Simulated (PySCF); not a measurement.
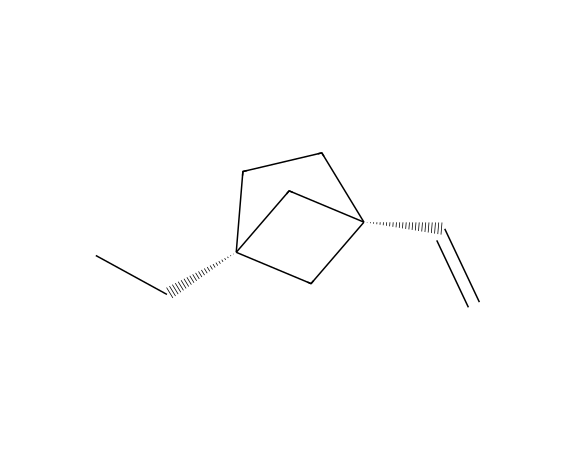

The picture comes from a calculation with PySCF.

Skeletal drawing of a molecule.

**Give its SMILES.**

C=C[C@]12CC[C@](CC)(C1)C2

**Give the formula, hydrogens included.**

C10H16.

**An optimisation with PBE0-D3(BJ)/def2-SVP gave a structure of which point group?**

C1.

Timing: the PBE0-D3(BJ)/def2-SVP geometry optimisation behind this (26 atoms in its input) took 2.8 min of wall time on one thread (processor not recorded).
